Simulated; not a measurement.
# Molecular dynamics, with input and output: SnH₅ClO₂ (part 1 of 4)

SnH₅ClO₂, computed with RKS PBE0/def2-SVP.

It belongs to a series of runs on one base structure; here: dynamics from the highest image of the converged band. Figures and captions count atoms from 1; the log counts them from 0 in places.

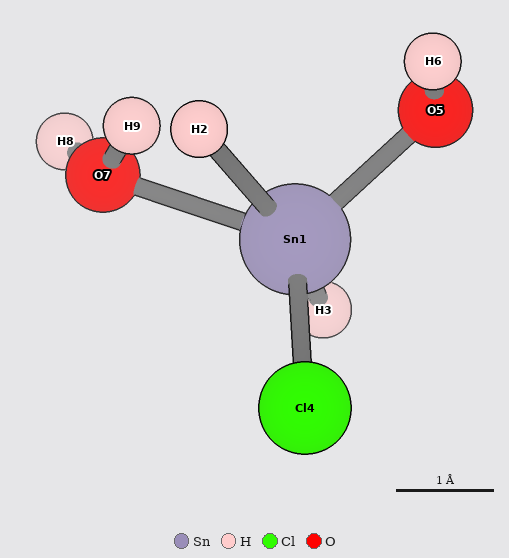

Figure 1. The structure as given in the input (ball-and-stick view, seen at a tilt; atoms are numbered from 1 in the order of the input). Sticks mark near contacts. Bond lengths as drawn: Cl–Sn 2.35 Å, H–O 0.96 to 1.24 Å, H–Sn 1.71 to 2.06 Å and O–Sn 1.97 to 2.14 Å.

Input file:
```yaml
crystal:
  periodic: [false, false, false]
  atoms:
    - { symbol: Sn, position_ang: [0.147629, 0.344882, -0.229204] }
    - { symbol: H, position_ang: [-0.874617, 0.59878, 1.537676] }
    - { symbol: H, position_ang: [1.497643, 0.300934, -1.269964] }
    - { symbol: Cl, position_ang: [-1.42584, 1.74657, -1.277279] }
    - { symbol: O, position_ang: [-0.338013, -1.565756, -0.115125] }
    - { symbol: H, position_ang: [-1.106279, -1.707332, 0.451334] }
    - { symbol: O, position_ang: [1.142381, 1.255976, 1.428591] }
    - { symbol: H, position_ang: [2.042369, 1.144526, 1.76856] }
    - { symbol: H, position_ang: [0.025226, 0.929719, 1.849914] }
basis:
  gaussian: { orbitals: def2-SVP }
hamiltonian:
  xc: pbe0
md:
  timestep: 0.5
  n_steps: 200
  ensemble: nve
  temperature: 300.0
  initial_velocities: maxwell_boltzmann
  seed: 2531
```

Machine: 2 threads of Arm Neoverse V1, 24 GiB of memory available, shared host.

Command:
```bash
dft run input.yaml --threads 2 --pin off --max-ram 3072MiB --backend cpu --events-out ev --progress --plain --runs-dir out
```

The program's output:
```
Engine: dft, aarch64-unknown-linux-gnu
Functional definition: PBE0
  parameter a = 0.25
  parameter kappa = 0.804
  parameter beta = 0.06672455060314922
  exchange = (1 - a)*pbe_x(kappa = kappa, mu = beta*pi^2/3) + a*exact_x
  correlation = pbe_c(beta = beta)
1089 factors; integrals over basis functions are off by at most 3.5e-4 eV
mean field evaluation 1: about -22505.6020 eV, gradient 6.6e1 eV
mean field evaluation 2: about -22480.4162 eV, gradient 1.3e2 eV
mean field evaluation 4: about -22513.3762 eV, gradient 8.7e0 eV
mean field evaluation 8: about -22513.5201 eV, gradient 5.0e-1 eV
mean field evaluation 16: about -22513.5208 eV, gradient 4.3e-5 eV
mean field -22513.52075373 eV, -827.3566274871 hartree, gradient 4.3e-5 eV, S^2 0.000000; 0 other end points of the search recorded, 0 dependent functions left out
the calculation of the forces begins
reference -22513.52078255 eV, -827.3566285461 hartree; 30, 30 occupied and 67, 67 virtual orbitals, 1089 factors
md step     0: t =     0.00 fs  T =   300.0 K  F+E_penalty+E_count = -22513.52075373 eV  E_kin = 0.271446 eV  conserved = -22513.24930773 eV  (26 SCF iters)
these checks for a lower state are left out or cut short: starts, cluster_reference, orbital_swaps, neighbouring_geometries, increment
1089 factors; integrals over basis functions are off by at most 3.5e-4 eV
mean field -22513.51669717 eV, -827.3564784114 hartree, gradient 2.0e-5 eV, S^2 0.000000; 0 other end points of the search recorded, 0 dependent functions left out
the calculation of the forces begins
reference -22513.51672603 eV, -827.3564794717 hartree; 30, 30 occupied and 67, 67 virtual orbitals, 1089 factors
md step     1: t =     0.50 fs  T =   295.6 K  F+E_penalty+E_count = -22513.51669717 eV  E_kin = 0.267455 eV  conserved = -22513.24924255 eV  (29 SCF iters)
[... from here on the SCF iterations and repeated set-up lines of each step are left out, up to the last step ...]
md step     2: t =     1.00 fs  T =   284.3 K  F+E_penalty+E_count = -22513.50626688 eV  E_kin = 0.257207 eV  conserved = -22513.24905955 eV  (29 SCF iters)
md step     3: t =     1.50 fs  T =   269.2 K  F+E_penalty+E_count = -22513.49238270 eV  E_kin = 0.243557 eV  conserved = -22513.24882582 eV  (29 SCF iters)
md step     4: t =     2.00 fs  T =   254.4 K  F+E_penalty+E_count = -22513.47878387 eV  E_kin = 0.230175 eV  conserved = -22513.24860871 eV  (29 SCF iters)
md step     5: t =     2.50 fs  T =   243.7 K  F+E_penalty+E_count = -22513.46894139 eV  E_kin = 0.220480 eV  conserved = -22513.24846162 eV  (29 SCF iters)
md step     6: t =     3.00 fs  T =   239.6 K  F+E_penalty+E_count = -22513.46521032 eV  E_kin = 0.216797 eV  conserved = -22513.24841315 eV  (29 SCF iters)
md step     7: t =     3.50 fs  T =   243.0 K  F+E_penalty+E_count = -22513.46837704 eV  E_kin = 0.219913 eV  conserved = -22513.24846406 eV  (28 SCF iters)
md step     8: t =     4.00 fs  T =   253.2 K  F+E_penalty+E_count = -22513.47768043 eV  E_kin = 0.229097 eV  conserved = -22513.24858387 eV  (31 SCF iters)
md step     9: t =     4.50 fs  T =   268.1 K  F+E_penalty+E_count = -22513.49133165 eV  E_kin = 0.242614 eV  conserved = -22513.24871800 eV  (31 SCF iters)
md step    10: t =     5.00 fs  T =   285.8 K  F+E_penalty+E_count = -22513.50738661 eV  E_kin = 0.258573 eV  conserved = -22513.24881352 eV  (31 SCF iters)
md step    11: t =     5.50 fs  T =   304.7 K  F+E_penalty+E_count = -22513.52456381 eV  E_kin = 0.275709 eV  conserved = -22513.24885506 eV  (31 SCF iters)
md step    12: t =     6.00 fs  T =   324.5 K  F+E_penalty+E_count = -22513.54246785 eV  E_kin = 0.293584 eV  conserved = -22513.24888404 eV  (31 SCF iters)
md step    13: t =     6.50 fs  T =   344.8 K  F+E_penalty+E_count = -22513.56098202 eV  E_kin = 0.312021 eV  conserved = -22513.24896130 eV  (31 SCF iters)
md step    14: t =     7.00 fs  T =   365.0 K  F+E_penalty+E_count = -22513.57938825 eV  E_kin = 0.330297 eV  conserved = -22513.24909080 eV  (32 SCF iters)
md step    15: t =     7.50 fs  T =   383.6 K  F+E_penalty+E_count = -22513.59631162 eV  E_kin = 0.347128 eV  conserved = -22513.24918322 eV  (32 SCF iters)
md step    16: t =     8.00 fs  T =   399.9 K  F+E_penalty+E_count = -22513.61095260 eV  E_kin = 0.361819 eV  conserved = -22513.24913408 eV  (31 SCF iters)
md step    17: t =     8.50 fs  T =   415.0 K  F+E_penalty+E_count = -22513.62447497 eV  E_kin = 0.375519 eV  conserved = -22513.24895565 eV  (28 SCF iters)
md step    18: t =     9.00 fs  T =   432.1 K  F+E_penalty+E_count = -22513.63972814 eV  E_kin = 0.390928 eV  conserved = -22513.24880040 eV  (31 SCF iters)
md step    19: t =     9.50 fs  T =   453.4 K  F+E_penalty+E_count = -22513.65906067 eV  E_kin = 0.410250 eV  conserved = -22513.24881021 eV  (32 SCF iters)
md step    20: t =    10.00 fs  T =   479.0 K  F+E_penalty+E_count = -22513.68233203 eV  E_kin = 0.433368 eV  conserved = -22513.24896412 eV  (32 SCF iters)
md step    21: t =    10.50 fs  T =   506.3 K  F+E_penalty+E_count = -22513.70721442 eV  E_kin = 0.458100 eV  conserved = -22513.24911444 eV  (32 SCF iters)
md step    22: t =    11.00 fs  T =   532.9 K  F+E_penalty+E_count = -22513.73133073 eV  E_kin = 0.482189 eV  conserved = -22513.24914146 eV  (32 SCF iters)
md step    23: t =    11.50 fs  T =   558.2 K  F+E_penalty+E_count = -22513.75407212 eV  E_kin = 0.505035 eV  conserved = -22513.24903753 eV  (32 SCF iters)
md step    24: t =    12.00 fs  T =   583.5 K  F+E_penalty+E_count = -22513.77681235 eV  E_kin = 0.527941 eV  conserved = -22513.24887172 eV  (33 SCF iters)
md step    25: t =    12.50 fs  T =   611.4 K  F+E_penalty+E_count = -22513.80192488 eV  E_kin = 0.553204 eV  conserved = -22513.24872106 eV  (32 SCF iters)
md step    26: t =    13.00 fs  T =   644.3 K  F+E_penalty+E_count = -22513.83161663 eV  E_kin = 0.582986 eV  conserved = -22513.24863103 eV  (32 SCF iters)
md step    27: t =    13.50 fs  T =   683.6 K  F+E_penalty+E_count = -22513.86717896 eV  E_kin = 0.618556 eV  conserved = -22513.24862341 eV  (33 SCF iters)
md step    28: t =    14.00 fs  T =   729.3 K  F+E_penalty+E_count = -22513.90859772 eV  E_kin = 0.659875 eV  conserved = -22513.24872273 eV  (33 SCF iters)
md step    29: t =    14.50 fs  T =   779.4 K  F+E_penalty+E_count = -22513.95418688 eV  E_kin = 0.705226 eV  conserved = -22513.24896059 eV  (32 SCF iters)
md step    30: t =    15.00 fs  T =   829.9 K  F+E_penalty+E_count = -22514.00024079 eV  E_kin = 0.750919 eV  conserved = -22513.24932226 eV  (31 SCF iters)
md step    31: t =    15.50 fs  T =   875.1 K  F+E_penalty+E_count = -22514.04148376 eV  E_kin = 0.791818 eV  conserved = -22513.24966529 eV  (31 SCF iters)
md step    32: t =    16.00 fs  T =   910.3 K  F+E_penalty+E_count = -22514.07336390 eV  E_kin = 0.823626 eV  conserved = -22513.24973821 eV  (31 SCF iters)
md step    33: t =    16.50 fs  T =   935.2 K  F+E_penalty+E_count = -22514.09564614 eV  E_kin = 0.846227 eV  conserved = -22513.24941875 eV  (31 SCF iters)
md step    34: t =    17.00 fs  T =   955.8 K  F+E_penalty+E_count = -22514.11378619 eV  E_kin = 0.864806 eV  conserved = -22513.24898033 eV  (31 SCF iters)
md step    35: t =    17.50 fs  T =   978.9 K  F+E_penalty+E_count = -22514.13461716 eV  E_kin = 0.885698 eV  conserved = -22513.24891885 eV  (28 SCF iters)
md step    36: t =    18.00 fs  T =  1005.6 K  F+E_penalty+E_count = -22514.15924264 eV  E_kin = 0.909889 eV  conserved = -22513.24935315 eV  (32 SCF iters)
md step    37: t =    18.50 fs  T =  1029.5 K  F+E_penalty+E_count = -22514.18140130 eV  E_kin = 0.931550 eV  conserved = -22513.24985118 eV  (32 SCF iters)
md step    38: t =    19.00 fs  T =  1042.9 K  F+E_penalty+E_count = -22514.19362739 eV  E_kin = 0.943671 eV  conserved = -22513.24995640 eV  (31 SCF iters)
md step    39: t =    19.50 fs  T =  1043.8 K  F+E_penalty+E_count = -22514.19404143 eV  E_kin = 0.944427 eV  conserved = -22513.24961409 eV  (31 SCF iters)
md step    40: t =    20.00 fs  T =  1037.1 K  F+E_penalty+E_count = -22514.18750077 eV  E_kin = 0.938419 eV  conserved = -22513.24908150 eV  (32 SCF iters)
md step    41: t =    20.50 fs  T =  1031.5 K  F+E_penalty+E_count = -22514.18195883 eV  E_kin = 0.933308 eV  conserved = -22513.24865077 eV  (32 SCF iters)
md step    42: t =    21.00 fs  T =  1033.9 K  F+E_penalty+E_count = -22514.18397058 eV  E_kin = 0.935472 eV  conserved = -22513.24849846 eV  (32 SCF iters)
md step    43: t =    21.50 fs  T =  1046.8 K  F+E_penalty+E_count = -22514.19581912 eV  E_kin = 0.947153 eV  conserved = -22513.24866605 eV  (32 SCF iters)
md step    44: t =    22.00 fs  T =  1067.3 K  F+E_penalty+E_count = -22514.21477926 eV  E_kin = 0.965694 eV  conserved = -22513.24908485 eV  (32 SCF iters)
md step    45: t =    22.50 fs  T =  1088.2 K  F+E_penalty+E_count = -22514.23422326 eV  E_kin = 0.984626 eV  conserved = -22513.24959710 eV  (32 SCF iters)
md step    46: t =    23.00 fs  T =  1101.1 K  F+E_penalty+E_count = -22514.24623625 eV  E_kin = 0.996269 eV  conserved = -22513.24996752 eV  (32 SCF iters)
md step    47: t =    23.50 fs  T =  1100.2 K  F+E_penalty+E_count = -22514.24540580 eV  E_kin = 0.995465 eV  conserved = -22513.24994032 eV  (32 SCF iters)
md step    48: t =    24.00 fs  T =  1086.7 K  F+E_penalty+E_count = -22514.23267507 eV  E_kin = 0.983256 eV  conserved = -22513.24941924 eV  (31 SCF iters)
md step    49: t =    24.50 fs  T =  1069.5 K  F+E_penalty+E_count = -22514.21639604 eV  E_kin = 0.967683 eV  conserved = -22513.24871270 eV  (31 SCF iters)
md step    50: t =    25.00 fs  T =  1059.7 K  F+E_penalty+E_count = -22514.20730455 eV  E_kin = 0.958857 eV  conserved = -22513.24844732 eV  (31 SCF iters)
md step    51: t =    25.50 fs  T =  1061.4 K  F+E_penalty+E_count = -22514.20930442 eV  E_kin = 0.960377 eV  conserved = -22513.24892729 eV  (32 SCF iters)
md step    52: t =    26.00 fs  T =  1067.1 K  F+E_penalty+E_count = -22514.21520758 eV  E_kin = 0.965497 eV  conserved = -22513.24971086 eV  (32 SCF iters)
md step    53: t =    26.50 fs  T =  1064.3 K  F+E_penalty+E_count = -22514.21308884 eV  E_kin = 0.962978 eV  conserved = -22513.25011060 eV  (28 SCF iters)
md step    54: t =    27.00 fs  T =  1046.1 K  F+E_penalty+E_count = -22514.19641651 eV  E_kin = 0.946540 eV  conserved = -22513.24987663 eV  (31 SCF iters)
md step    55: t =    27.50 fs  T =  1015.6 K  F+E_penalty+E_count = -22514.16821255 eV  E_kin = 0.918974 eV  conserved = -22513.24923870 eV  (32 SCF iters)
md step    56: t =    28.00 fs  T =   983.0 K  F+E_penalty+E_count = -22514.13797567 eV  E_kin = 0.889403 eV  conserved = -22513.24857286 eV  (32 SCF iters)
md step    57: t =    28.50 fs  T =   959.1 K  F+E_penalty+E_count = -22514.11597564 eV  E_kin = 0.867817 eV  conserved = -22513.24815907 eV  (32 SCF iters)
md step    58: t =    29.00 fs  T =   951.1 K  F+E_penalty+E_count = -22514.10871210 eV  E_kin = 0.860584 eV  conserved = -22513.24812830 eV  (32 SCF iters)
md step    59: t =    29.50 fs  T =   959.5 K  F+E_penalty+E_count = -22514.11668056 eV  E_kin = 0.868201 eV  conserved = -22513.24847977 eV  (32 SCF iters)
md step    60: t =    30.00 fs  T =   978.4 K  F+E_penalty+E_count = -22514.13435529 eV  E_kin = 0.885267 eV  conserved = -22513.24908867 eV  (32 SCF iters)
md step    61: t =    30.50 fs  T =   997.6 K  F+E_penalty+E_count = -22514.15230036 eV  E_kin = 0.902609 eV  conserved = -22513.24969146 eV  (32 SCF iters)
md step    62: t =    31.00 fs  T =  1007.4 K  F+E_penalty+E_count = -22514.16145549 eV  E_kin = 0.911530 eV  conserved = -22513.24992593 eV  (32 SCF iters)
md step    63: t =    31.50 fs  T =  1004.8 K  F+E_penalty+E_count = -22514.15870049 eV  E_kin = 0.909167 eV  conserved = -22513.24953327 eV  (32 SCF iters)
md step    64: t =    32.00 fs  T =   996.5 K  F+E_penalty+E_count = -22514.15040122 eV  E_kin = 0.901696 eV  conserved = -22513.24870482 eV  (32 SCF iters)
md step    65: t =    32.50 fs  T =   995.7 K  F+E_penalty+E_count = -22514.14908325 eV  E_kin = 0.900940 eV  conserved = -22513.24814283 eV  (32 SCF iters)
md step    66: t =    33.00 fs  T =  1010.8 K  F+E_penalty+E_count = -22514.16299384 eV  E_kin = 0.914559 eV  conserved = -22513.24843525 eV  (31 SCF iters)
md step    67: t =    33.50 fs  T =  1037.1 K  F+E_penalty+E_count = -22514.18773311 eV  E_kin = 0.938373 eV  conserved = -22513.24936051 eV  (31 SCF iters)
md step    68: t =    34.00 fs  T =  1060.2 K  F+E_penalty+E_count = -22514.20942711 eV  E_kin = 0.959269 eV  conserved = -22513.25015841 eV  (31 SCF iters)
md step    69: t =    34.50 fs  T =  1067.0 K  F+E_penalty+E_count = -22514.21578931 eV  E_kin = 0.965457 eV  conserved = -22513.25033226 eV  (31 SCF iters)
md step    70: t =    35.00 fs  T =  1054.3 K  F+E_penalty+E_count = -22514.20384447 eV  E_kin = 0.953922 eV  conserved = -22513.24992252 eV  (30 SCF iters)
md step    71: t =    35.50 fs  T =  1028.4 K  F+E_penalty+E_count = -22514.17977185 eV  E_kin = 0.930521 eV  conserved = -22513.24925093 eV  (28 SCF iters)
md step    72: t =    36.00 fs  T =  1000.7 K  F+E_penalty+E_count = -22514.15412837 eV  E_kin = 0.905488 eV  conserved = -22513.24864015 eV  (31 SCF iters)
md step    73: t =    36.50 fs  T =   981.8 K  F+E_penalty+E_count = -22514.13668918 eV  E_kin = 0.888382 eV  conserved = -22513.24830705 eV  (31 SCF iters)
md step    74: t =    37.00 fs  T =   977.5 K  F+E_penalty+E_count = -22514.13284596 eV  E_kin = 0.884495 eV  conserved = -22513.24835101 eV  (31 SCF iters)
md step    75: t =    37.50 fs  T =   987.2 K  F+E_penalty+E_count = -22514.14196376 eV  E_kin = 0.893216 eV  conserved = -22513.24874815 eV  (32 SCF iters)
md step    76: t =    38.00 fs  T =  1004.1 K  F+E_penalty+E_count = -22514.15786343 eV  E_kin = 0.908541 eV  conserved = -22513.24932196 eV  (32 SCF iters)
md step    77: t =    38.50 fs  T =  1019.0 K  F+E_penalty+E_count = -22514.17178928 eV  E_kin = 0.922050 eV  conserved = -22513.24973971 eV  (31 SCF iters)
md step    78: t =    39.00 fs  T =  1025.6 K  F+E_penalty+E_count = -22514.17763914 eV  E_kin = 0.927985 eV  conserved = -22513.24965414 eV  (30 SCF iters)
md step    79: t =    39.50 fs  T =  1025.6 K  F+E_penalty+E_count = -22514.17700305 eV  E_kin = 0.927962 eV  conserved = -22513.24904103 eV  (31 SCF iters)
md step    80: t =    40.00 fs  T =  1028.6 K  F+E_penalty+E_count = -22514.17908384 eV  E_kin = 0.930674 eV  conserved = -22513.24840963 eV  (31 SCF iters)
md step    81: t =    40.50 fs  T =  1044.0 K  F+E_penalty+E_count = -22514.19300161 eV  E_kin = 0.944615 eV  conserved = -22513.24838666 eV  (32 SCF iters)
md step    82: t =    41.00 fs  T =  1071.8 K  F+E_penalty+E_count = -22514.21881103 eV  E_kin = 0.969818 eV  conserved = -22513.24899313 eV  (32 SCF iters)
md step    83: t =    41.50 fs  T =  1102.4 K  F+E_penalty+E_count = -22514.24715590 eV  E_kin = 0.997485 eV  conserved = -22513.24967086 eV  (31 SCF iters)
md step    84: t =    42.00 fs  T =  1124.4 K  F+E_penalty+E_count = -22514.26729847 eV  E_kin = 1.017343 eV  conserved = -22513.24995573 eV  (31 SCF iters)
md step    85: t =    42.50 fs  T =  1132.3 K  F+E_penalty+E_count = -22514.27428054 eV  E_kin = 1.024485 eV  conserved = -22513.24979562 eV  (32 SCF iters)
md step    86: t =    43.00 fs  T =  1128.2 K  F+E_penalty+E_count = -22514.27016269 eV  E_kin = 1.020783 eV  conserved = -22513.24937940 eV  (32 SCF iters)
md step    87: t =    43.50 fs  T =  1118.9 K  F+E_penalty+E_count = -22514.26130763 eV  E_kin = 1.012380 eV  conserved = -22513.24892717 eV  (32 SCF iters)
md step    88: t =    44.00 fs  T =  1112.1 K  F+E_penalty+E_count = -22514.25484597 eV  E_kin = 1.006229 eV  conserved = -22513.24861722 eV  (28 SCF iters)
md step    89: t =    44.50 fs  T =  1113.1 K  F+E_penalty+E_count = -22514.25571820 eV  E_kin = 1.007150 eV  conserved = -22513.24856855 eV  (28 SCF iters)
md step    90: t =    45.00 fs  T =  1122.8 K  F+E_penalty+E_count = -22514.26474560 eV  E_kin = 1.015934 eV  conserved = -22513.24881155 eV  (26 SCF iters)
md step    91: t =    45.50 fs  T =  1137.2 K  F+E_penalty+E_count = -22514.27823841 eV  E_kin = 1.028998 eV  conserved = -22513.24924006 eV  (29 SCF iters)
md step    92: t =    46.00 fs  T =  1149.7 K  F+E_penalty+E_count = -22514.28982521 eV  E_kin = 1.040237 eV  conserved = -22513.24958857 eV  (28 SCF iters)
md step    93: t =    46.50 fs  T =  1155.0 K  F+E_penalty+E_count = -22514.29463819 eV  E_kin = 1.045102 eV  conserved = -22513.24953598 eV  (28 SCF iters)
md step    94: t =    47.00 fs  T =  1154.9 K  F+E_penalty+E_count = -22514.29398424 eV  E_kin = 1.044977 eV  conserved = -22513.24900704 eV  (28 SCF iters)
md step    95: t =    47.50 fs  T =  1157.8 K  F+E_penalty+E_count = -22514.29603097 eV  E_kin = 1.047610 eV  conserved = -22513.24842048 eV  (27 SCF iters)
md step    96: t =    48.00 fs  T =  1172.6 K  F+E_penalty+E_count = -22514.30939698 eV  E_kin = 1.061024 eV  conserved = -22513.24837323 eV  (28 SCF iters)
md step    97: t =    48.50 fs  T =  1199.9 K  F+E_penalty+E_count = -22514.33461254 eV  E_kin = 1.085693 eV  conserved = -22513.24891980 eV  (28 SCF iters)
md step    98: t =    49.00 fs  T =  1231.0 K  F+E_penalty+E_count = -22514.36335659 eV  E_kin = 1.113848 eV  conserved = -22513.24950852 eV  (28 SCF iters)
md step    99: t =    49.50 fs  T =  1256.2 K  F+E_penalty+E_count = -22514.38630541 eV  E_kin = 1.136617 eV  conserved = -22513.24968876 eV  (28 SCF iters)
md step   100: t =    50.00 fs  T =  1271.5 K  F+E_penalty+E_count = -22514.40000008 eV  E_kin = 1.150508 eV  conserved = -22513.24949167 eV  (28 SCF iters)
md step   101: t =    50.50 fs  T =  1279.5 K  F+E_penalty+E_count = -22514.40691094 eV  E_kin = 1.157721 eV  conserved = -22513.24919005 eV  (28 SCF iters)
md step   102: t =    51.00 fs  T =  1284.9 K  F+E_penalty+E_count = -22514.41160548 eV  E_kin = 1.162622 eV  conserved = -22513.24898314 eV  (28 SCF iters)
md step   103: t =    51.50 fs  T =  1291.5 K  F+E_penalty+E_count = -22514.41755304 eV  E_kin = 1.168617 eV  conserved = -22513.24893621 eV  (28 SCF iters)
md step   104: t =    52.00 fs  T =  1300.6 K  F+E_penalty+E_count = -22514.42582454 eV  E_kin = 1.176771 eV  conserved = -22513.24905336 eV  (31 SCF iters)
md step   105: t =    52.50 fs  T =  1310.3 K  F+E_penalty+E_count = -22514.43487811 eV  E_kin = 1.185563 eV  conserved = -22513.24931541 eV  (31 SCF iters)
```

Cost: the PBE0/def2-SVP dynamics run behind this (9 atoms in its input) needed 9.8 min of wall time on 2 threads of Arm Neoverse V1. The machine was shared, and the program was a development build.
